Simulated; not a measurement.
# Simulated STM of Fe(100)-(2x1)-I, hollow site, part 2 of 4

Aim: Tersoff-Hamann images and vacuum spectra of Fe(100)-(2x1)-I, hollow site.

Plane-wave DFT, PBEsol, built-in PAW (the session's first sound run).

So far, work function, upper face (eV): step 2 (relaxation) 3.53.

## Step 3: Band densities for the images

This step: plane-wave DFT, PBEsol, built-in PAW; Tersoff-Hamann images.

In the Tersoff-Hamann model the current follows the density of the states between the Fermi level and the bias, at the tip's place. That density is a faint tail, so the mesh is dense, empty bands are added and converged tightly, and narrow windows give the spectrum.

input.yaml reads:

```yaml
crystal:
  lattice:
    - [5.74, 0.0, 0.0]
    - [0.0, 2.87, 0.0]
    - [0.0, 0.0, 24.6160101279]
  atoms:
    - { symbol: Fe, position: [0.0, 0.0, 0.3453037253], spin: 2.5 }
    - { symbol: Fe, position: [0.5, 0.0, 0.3453037253], spin: 2.5 }
    - { symbol: Fe, position: [0.25, 0.5, 0.403599119], spin: 2.5 }
    - { symbol: Fe, position: [0.75, 0.5, 0.403599119], spin: 2.5 }
    - { symbol: Fe, position: [-0.0024317966, 0.0, 0.4588133172], spin: 2.5 }
    - { symbol: Fe, position: [0.5024317966, 0.0, 0.4588133172], spin: 2.5 }
    - { symbol: Fe, position: [0.25, 0.5, 0.5129764935], spin: 2.5 }
    - { symbol: Fe, position: [0.75, 0.5, 0.5158456819], spin: 2.5 }
    - { symbol: Fe, position: [0.003493882, 0.0, 0.5686607474], spin: 2.5 }
    - { symbol: Fe, position: [0.496506118, 0.0, 0.5686607474], spin: 2.5 }
    - { symbol: I, position: [0.25, 0.5, 0.6470637875] }
magnetization:
  spin_polarized: true
kpoints:
  mp_grid: { grid: [10, 20, 1] }
hamiltonian:
  xc: pbesol
scf:
  occupations: { method: fermi_dirac, width: 0.05 }
  convergence: { dr2_threshold: 1.0e-09 }
  n_extra_bands: 23
efield:
  axis: 3
  dipole_correction: true
  ramp_position: 0.97
  ramp_width: 0.06
output:
  band_densities:
    - { e_range: [-0.2, 0] }
    - { e_range: [-0.7, 0] }
    - { e_range: [-1.5, 0] }
    - { e_range: [0, 0.2] }
    - { e_range: [0, 0.7] }
    - { e_range: [0, 1.5] }
    - { e_range: [-2.0, -1.8] }
    - { e_range: [-1.8, -1.6] }
    - { e_range: [-1.6, -1.4] }
    - { e_range: [-1.4, -1.2] }
    - { e_range: [-1.2, -1.0] }
    - { e_range: [-1.0, -0.8] }
    - { e_range: [-0.8, -0.6] }
    - { e_range: [-0.6, -0.4] }
    - { e_range: [-0.4, -0.2] }
    - { e_range: [0.2, 0.4] }
    - { e_range: [0.4, 0.6] }
    - { e_range: [0.6, 0.8] }
    - { e_range: [0.8, 1.0] }
    - { e_range: [1.0, 1.2] }
    - { e_range: [1.2, 1.4] }
    - { e_range: [1.4, 1.6] }
    - { e_range: [1.6, 1.8] }
    - { e_range: [1.8, 2.0] }
  band_residual_tolerance: 0.0001
  dos: { projected: true, e_range: [-5, 4] }
  write_potential: true
  write_density: true
  volumetric_format: npy
```

Command:

```
$ dft run input.yaml --threads 8 --pin off --max-ram 12288MiB --backend cpu --events-out ev --progress --plain --runs-dir out
```

Numbers of over 12 decimals in the logs are rounded to 6 here.

What it wrote:

```text
Warning: the band count 112 (scf.n_extra_bands) hosts the net moment |M| = 25.0000 μB (N_el = 177) but caps the reachable moment at 2·n_bands − N_el = 47.0000 μB, below the 122 bands that the automatic rule leaves for it — a moment growing past the seed, or the majority channel's smearing tail, pins there with fewer empty majority states than that count leaves; raise or omit scf.n_extra_bands unless the cap is intended
[...]
Crystal: 11 atoms, lattice volume = 405.519 Å³
Basis set: ecut = 420 eV, 7985 PW (Γ)
Bands: 112, of which v1, the nominal top of the filled ones, is band 89 counted from 1 (88 counted from 0)
Symmetry: 4 space group operations
k-points: 66 of 200
[...]
Starting moments: Σ|m| = 25 μB on 10 of 11 sites
[...]
SCF iter   1: F=—  HF=-51915.407607 eV  |F-HF|=—  |Δ(HF+E_count)|=         —  Δρ=4.71e-2 (↑2.83e-2 ↓4.71e-2)  dr2=6.09e1  dr2_m=3.65e0  M=24.653 μB ∫|m|=25.003 μB  β_m=1.00  ethr=3.10e-3  p=0.000 e·Å  D=4.94e-7 V/Å  ΔV_dip=-0.00 eV  dr2_dipole=4.57e0  V_vac-E_F(+/−)=7.03/7.03 eV  ⟨swp⟩=9.3  Hψ=76011  notcnv=0  defer=63
[...]
SCF iter  17: F=-51915.218108 eV  HF=-51915.218108 eV  |F-HF|=3.78e-10  |Δ(HF+E_count)|=  6.55e-11  Δρ=1.08e-7 (↑1.08e-7 ↓1.06e-7)  dr2=1.35e-10  dr2_m=1.27e-11  M=25.364 μB ∫|m|=26.280 μB  ethr=1.00e-12  p=0.034 e·Å  D=1.52e-2 V/Å  ΔV_dip=-0.37 eV  dr2_dipole=1.12e-12  V_vac-E_F(+/−)=3.55/3.93 eV  ⟨swp⟩=12.9  Hψ=67796  notcnv=0
SCF 1 converged in 17 iterations: F = -51915.218108 eV  dr2 = 1.35e-10
[...]
NSCF: frozen V_eff on 66 k-points
efield: sawtooth ramp at fractional position 0.9700 (kept from the solve that this one continues, or follows in the run), width 0.0600; the density the first Hamiltonian is built on has a dipole p = 0.034 e·Å; the dipole correction subtracts the counter field D = 1.52e-2 V/Å, which shifts the + side's vacuum level by -0.37 eV against the − side's; the planar-averaged density in the ramp window peaks in size at 3.9e-6 e/Å³
SCF converged after 17 iterations
Magnetization: 25.3636 μB (101.1818 up, 75.8182 down)
Absolute magnetization: 26.2808 μB (∫|ρ↑−ρ↓|, with the PAW one-centre terms)
[...]
Per-site moments (μB) at R_I (Å): [(2.977529, 1.025266), (2.977529, 1.025266), (2.362163, 1.010920), (2.319505, 1.004154), (2.321296, 1.004154), (2.321296, 1.004154), (2.337375, 1.005040), (2.202627, 0.999124), (2.604423, 0.999124), (2.604423, 0.999124), (0.041401, 1.151021)]
Free energy (F): -51915.218108 eV
[...]
Internal energy: -51915.112943 eV  (E = F + TS)
E sigma→0 (E₀):  -51915.165525 eV
Entropy (-TS):   -0.105165 eV (-9.560 meV/atom)
Fermi energy:    3.718951 eV
Dipole field:    D = 0.015220 V/Å  (p = 0.034108 e·Å, saw-weighted, corrected)
Work function:   Φ+ = 3.5508 eV   Φ− = 3.9255 eV
[...]
--- Band table (eV; the first three rows and the last of 132) ---
  k-point 0 ↑: bands = [... 85 lower, 2.2759, 2.2963, 2.4499, 2.4508, 2.5555, 2.6041, 2.6821, 2.7949, ... 19 higher]
  k-point 1 ↑: bands = [... 85 lower, 2.3079, 2.4067, 2.4598, 2.4714, 2.5619, 2.6066, 2.6699, 2.7878, ... 19 higher]
  k-point 2 ↑: bands = [... 85 lower, 2.3583, 2.4686, 2.4808, 2.5844, 2.6128, 2.6185, 2.6317, 2.7833, ... 19 higher]
  k-point 65 ↓: bands = [... 85 lower, 4.9150, 4.9556, 4.9811, 5.1871, 5.3388, 5.3588, 5.3821, 5.4382, ... 19 higher]
--- Band densities, each state counted as filled ---
  window                                       electrons  max residual (eV)  cut levels
  e_range: [-0.2, 0]                 1.005000 + 1.385000             3.7e-6           0
  e_range: [-0.7, 0]                 4.595000 + 4.820000             4.5e-6           0
  e_range: [-1.5, 0]               17.115000 + 13.160000             4.7e-6           0
  e_range: [0, 0.2]                  0.775000 + 1.785000             5.0e-6           0
  e_range: [0, 0.7]                  1.850000 + 5.845000             5.0e-6           0
  e_range: [0, 1.5]                 3.220000 + 14.880000             6.3e-6           0
  e_range: [-2, -1.8]                2.150000 + 0.810000             2.4e-6           0
  e_range: [-1.8, -1.6]              2.200000 + 1.910000             2.7e-6           0
  e_range: [-1.6, -1.4]              1.865000 + 2.090000             2.5e-6           0
  e_range: [-1.4, -1.2]              2.495000 + 2.395000             2.4e-6           0
  e_range: [-1.2, -1]                4.285000 + 2.110000             2.5e-6           0
  e_range: [-1, -0.8]                3.835000 + 1.925000             2.7e-6           0
  e_range: [-0.8, -0.6]              1.610000 + 1.430000             2.8e-6           0
  e_range: [-0.6, -0.4]              1.455000 + 1.600000             2.4e-6           0
  e_range: [-0.4, -0.2]              1.440000 + 1.140000             2.9e-6           0
  e_range: [0.2, 0.4]                0.455000 + 1.845000             3.9e-6           0
  e_range: [0.4, 0.6]                0.445000 + 1.430000             1.9e-5           0
  e_range: [0.6, 0.8]                0.320000 + 1.630000             4.2e-6           0
  e_range: [0.8, 1]                  0.450000 + 1.505000             4.1e-6           0
  e_range: [1, 1.2]                  0.250000 + 2.095000             5.4e-6           0
  e_range: [1.2, 1.4]                0.305000 + 2.935000             6.3e-6           0
  e_range: [1.4, 1.6]                0.460000 + 2.925000             5.4e-6           0
  e_range: [1.6, 1.8]                0.280000 + 4.025000             5.9e-6           0
  e_range: [1.8, 2]                  0.390000 + 3.115000             4.9e-6           0
```

Run time: 6.5 min. Hardware: 8 threads of Arm Neoverse V2, shared host; peak memory 6.2 GiB; 51 min of CPU time.

This step gave:

- energy at zero smearing: -51915.1655 eV
- total moment: 25.36 μB
- work function, upper face: 3.551 eV
- work function, lower face: 3.925 eV
- dipole along the normal: 0.03411 e·Å
- decay constant at -0.2 V: 1.061 Å⁻¹
- decay constant at -0.7 V: 1.114 Å⁻¹
- decay constant at -1.5 V: 1.149 Å⁻¹
- decay constant at +0.2 V: 1.056 Å⁻¹
- decay constant at +0.7 V: 1.047 Å⁻¹
- decay constant at +1.5 V: 0.9257 Å⁻¹
- step between the vacuum levels: -0.3746 eV

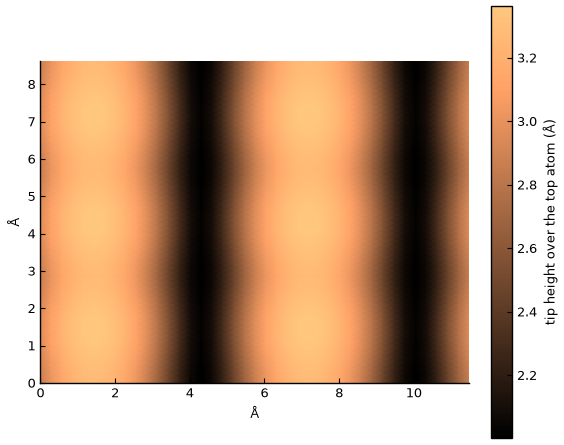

Tip height over the top atom over a1 and a2. Constant current at the density 1.077e-04 e/Å^3, sample bias +0.7 V, tip polarisation 0.4 along the up spin. The cell is repeated, with its origin at the lower left corner.

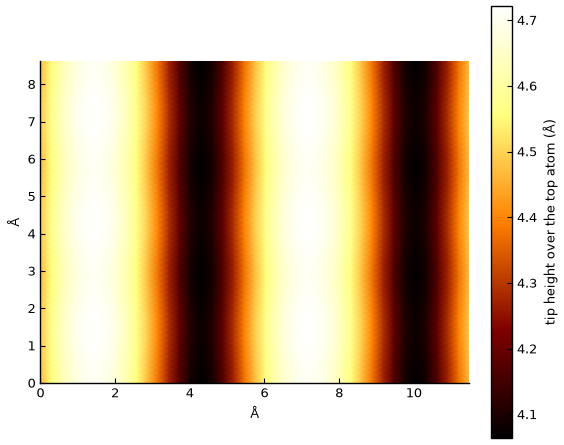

Tip height over the top atom over a1 and a2. Constant current at the density 8.853e-07 e/Å^3, sample bias -0.2 V. The cell is repeated, with its origin at the lower left corner.

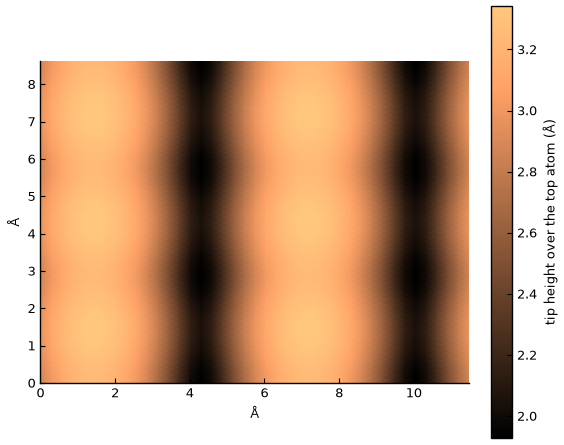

Tip height over the top atom over a1 and a2. Constant current at the density 8.137e-05 e/Å^3, sample bias -0.7 V, tip polarisation 0.4 along the up spin. The cell is repeated, with its origin at the lower left corner.

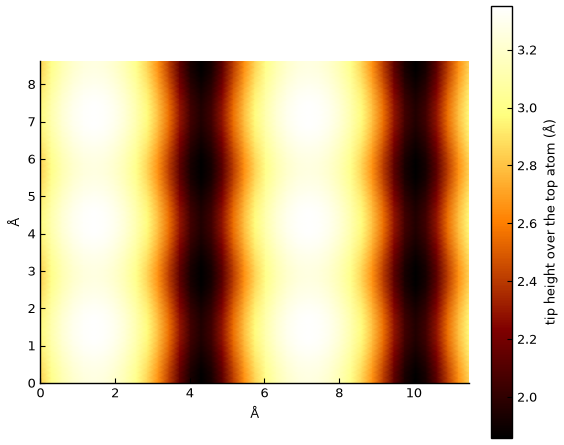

Tip height over the top atom over a1 and a2. Constant current at the density 1.301e-04 e/Å^3, sample bias -1.5 V. The cell is repeated, with its origin at the lower left corner.

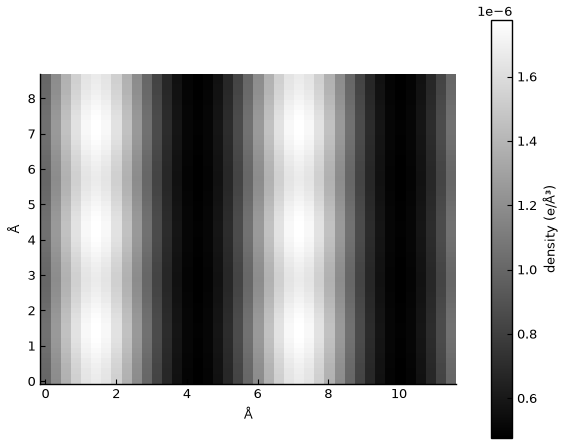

Density over a1 and a2. Constant height 4.5 Å over the top atom, sample bias -0.2 V, tip polarisation 0.4 along the up spin. The cell is repeated, with its origin at the lower left corner.

Table of local density of states 4 A over the top atom by energy, zero at the Fermi level; values in e/(Å³ eV):

```tsv
energy (eV)	mean over the cell	over I (atom 11)	over Fe (atom 9)
-1.90	4.0e-6	8.2e-6	3.6e-6
-1.70	4.2e-6	8.6e-6	3.7e-6
-1.50	3.8e-6	8.1e-6	3.3e-6
-1.30	3.5e-6	7.6e-6	2.9e-6
-1.10	6.1e-6	1.2e-5	5.4e-6
-0.90	6.1e-6	1.2e-5	5.2e-6
-0.70	5.9e-6	1.1e-5	5.2e-6
-0.50	1.5e-5	3.2e-5	1.3e-5
-0.30	1.3e-5	2.5e-5	1.2e-5
-0.10	1.3e-5	2.3e-5	1.2e-5
0.10	2.0e-5	3.4e-5	1.8e-5
0.30	1.8e-5	3.3e-5	1.6e-5
0.50	1.6e-5	2.9e-5	1.5e-5
0.70	1.6e-5	3.0e-5	1.5e-5
0.90	1.6e-5	2.7e-5	1.6e-5
1.10	2.5e-5	3.6e-5	2.4e-5
1.30	3.8e-5	5.9e-5	3.7e-5
1.50	6.4e-5	8.6e-5	6.3e-5
1.70	1.5e-4	2.0e-4	1.4e-4
1.90	3.7e-4	5.0e-4	3.6e-4
```

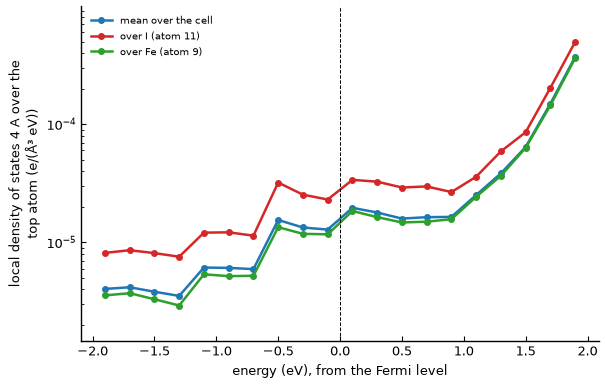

Local density of states 4 A over the top atom, plotted against energy.

The spin polarisation of the vacuum states at 4 A by energy, zero at the Fermi level:

```tsv
energy (eV)	mean over the cell	over I (atom 11)	over Fe (atom 9)
-1.90	0.531	0.495	0.556
-1.70	0.155	0.124	0.178
-1.50	-0.0352	-0.0969	0.0235
-1.30	-0.324	-0.361	-0.308
-1.10	0.263	0.144	0.329
-0.90	0.149	0.0786	0.168
-0.70	0.274	0.109	0.364
-0.50	-0.462	-0.555	-0.423
-0.30	0.141	0.0277	0.185
-0.10	0.482	0.521	0.464
0.10	0.186	0.334	0.111
0.30	0.513	0.629	0.443
0.50	0.181	0.198	0.151
0.70	-0.0791	-0.0727	-0.114
0.90	0.284	0.329	0.215
1.10	0.383	0.337	0.370
1.30	-0.116	-0.114	-0.112
1.50	-0.109	-0.102	-0.120
1.70	-0.250	-0.275	-0.235
1.90	-0.138	-0.0931	-0.144
```

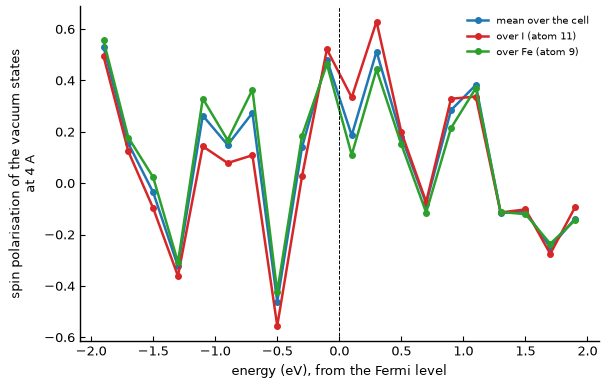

Spin polarisation of the vacuum states at 4 A against energy.

States from -0.2 to 0 eV. Table of planar mean of the window's density by height over the top atom:

```tsv
height over the top atom (Å)	planar mean of the window's density (e/Å³)
1.50	4.5e-4
1.75	2.8e-4
2.00	1.7e-4
2.25	1.0e-4
2.50	6.0e-5
2.75	3.6e-5
3.00	2.1e-5
3.25	1.3e-5
3.50	7.4e-6
3.75	4.4e-6
4.00	2.6e-6
4.25	1.5e-6
4.50	8.9e-7
4.75	5.2e-7
5.00	3.1e-7
5.25	1.8e-7
5.50	1.1e-7
5.75	6.2e-8
6.00	3.7e-8
6.25	2.2e-8
6.50	1.3e-8
6.75	7.9e-9
7.00	4.9e-9
```

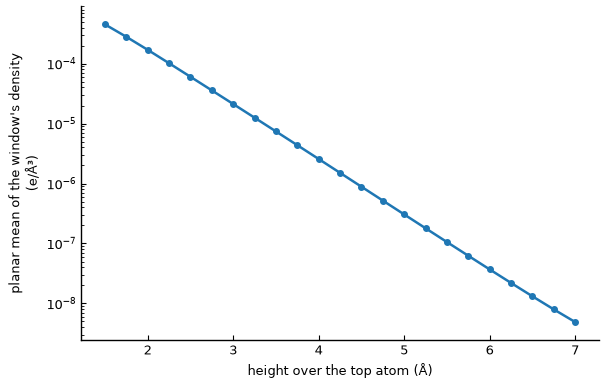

Planar mean of the window's density against height over the top atom.

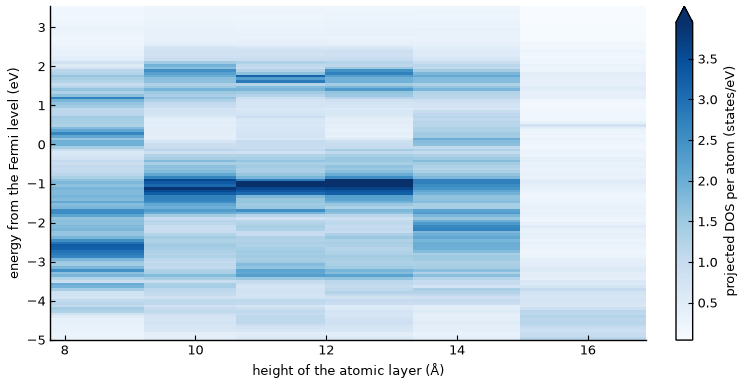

Projected DOS per atom over height of the atomic layer and energy from the Fermi level. Layers: Fe2 Fe2 Fe2 Fe2 Fe2 I from below.

Site moment by atom:

```tsv
atom	site moment (μB)
Fe1	2.98
Fe2	2.98
Fe3	2.36
Fe4	2.32
Fe5	2.32
Fe6	2.32
Fe7	2.34
Fe8	2.20
Fe9	2.60
Fe10	2.60
I11	0.04
```

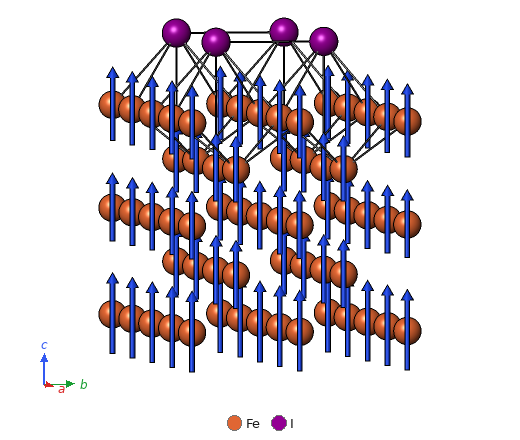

Site moment as arrows, the longest 2.98 μB. Up and down stand for the sign. Arrows give size and sign along the axis of quantisation, drawn up and down the page. 2×2×1 cells are drawn. Some periodic images of atoms are drawn too.

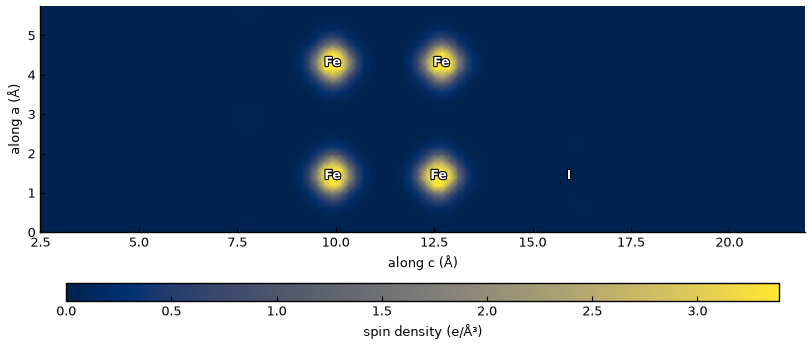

Spin density in the ca plane at fractional y = 0.500, with atoms of Fe and I within 0.2 Å of it. The far vacuum is left out of the map.

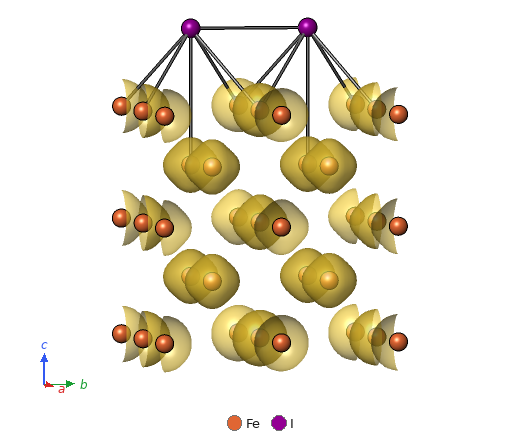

Surface of spin density = 0.61 e/Å³, which holds about 70 % of the integral of its size. 1×2×1 cells are drawn. Bonds to atoms that aren't drawn are left out.

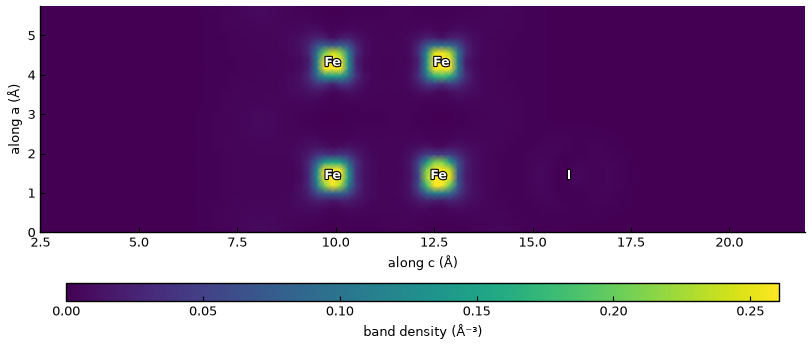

Band density in the ca plane at fractional y = 0.500, with atoms of Fe and I within 0.2 Å of it. The far vacuum is left out of the map.

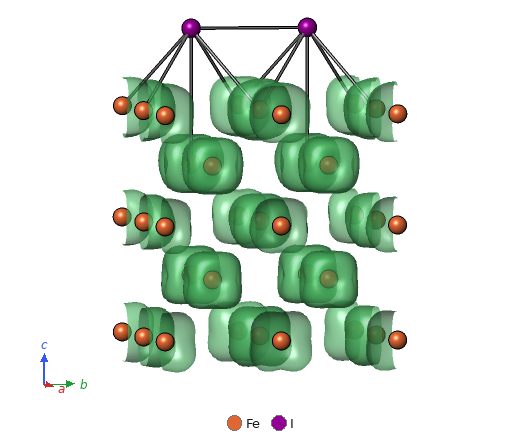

Surface of band density = 0.02 Å⁻³, which holds about 70 % of the integral of its size. 1×2×1 cells are drawn. Bonds to atoms that aren't drawn are left out.

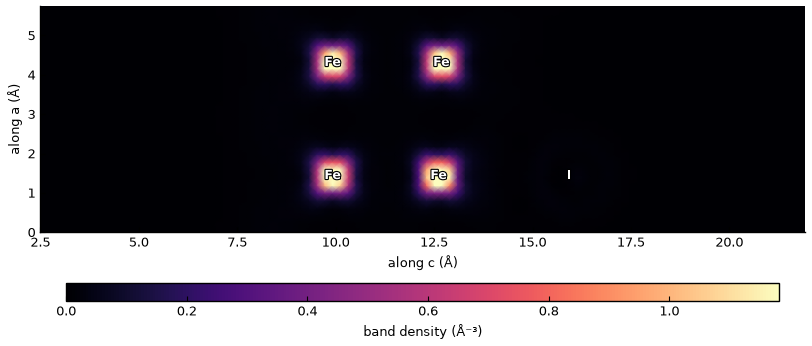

Band density in the ca plane at fractional y = 0.500, with atoms of Fe and I within 0.2 Å of it. The far vacuum is left out of the map.

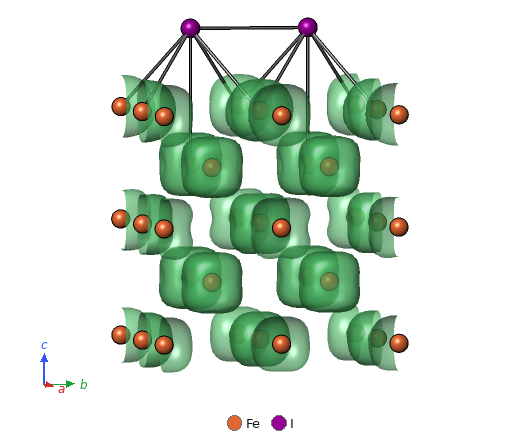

Surface of band density = 0.074 Å⁻³, which holds about 70 % of the integral of its size. 1×2×1 cells are drawn. Bonds to atoms that aren't drawn are left out.

By hand: a state at energy E under a flat barrier decays with κ = 0.512 √(barrier in eV) Å⁻¹. For the window at +0.2 V the mean barrier is 3.55 − (+0.10) = 3.45 eV, so κ = 0.95 Å⁻¹ for states at the zone centre; the fit gives 1.06 Å⁻¹. It is larger, as for states with momentum along the surface, which decay faster.

Over the biases and setpoints the corrugation runs from 0.54 to 1.5 Å.

(Continued in part 3 of 4.)

[Logs are printed without paths, hosts, clocks, repeated set-up lines and the standing remarks that a program may print on its own settings, such as how far it seeks lower states.]

[Hosts, paths, dates, database ids (printed as entryN), source tags and the programs' standing remarks are cut or masked in the printed files.]
